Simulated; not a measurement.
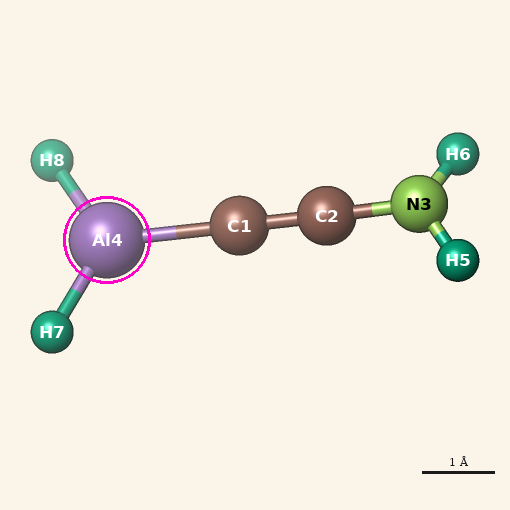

Orthographic view. Depth is shown by fading: the farther an atom, the more it takes the colour of the background. Computed geometry: PBE-D4/def2-SVP optimisation. No frequency run is at hand to confirm it as a minimum.

Q: Which atoms are bonded to the circled atom?

A: The circled atom is Al4; it is bonded to C1, H7, H8.

Q: What is the shortest path along bonds from the circled atom to H6?

A: Al4–C1–C2–N3–H6, 4 bonds; through space the two are 5.05 Å apart.

Q: Which atom is farthest from the viewer?

A: H8, 1.2 Å behind the mean position.

The calculation behind this (8 atoms in its input) needed 20 s (wall time) on 2 threads of Intel Xeon Platinum 8259CL. The host was shared with other jobs. The program was a development build.
